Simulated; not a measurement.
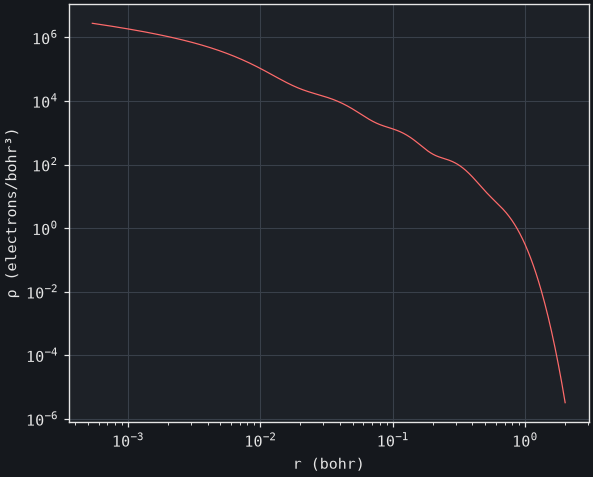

The neptunium ion Np²⁵⁺ in the configuration [Xe] 4f14. Computed with the in-house radial solver: scalar-relativistic Kohn-Sham, LDA (Slater exchange, Perdew-Wang correlation), spin-polarised, spherical densities, finite nucleus.

The plot shows the electron density ρ(r) on a logarithmic scale.

What does the plot show?

Answer. The density falls from 2.8×10⁶ electrons/bohr³ at the inner end (r = 0.00054 bohr) to 0.001 at r = 1.53 bohr, a common measure of the size of an atom or ion. The steps in the slope mark the shells; the radial density has its minima at 0.017, 0.074 and 0.21 bohr.

Run time: the run behind this took 18 s of wall time on one thread (processor not recorded).
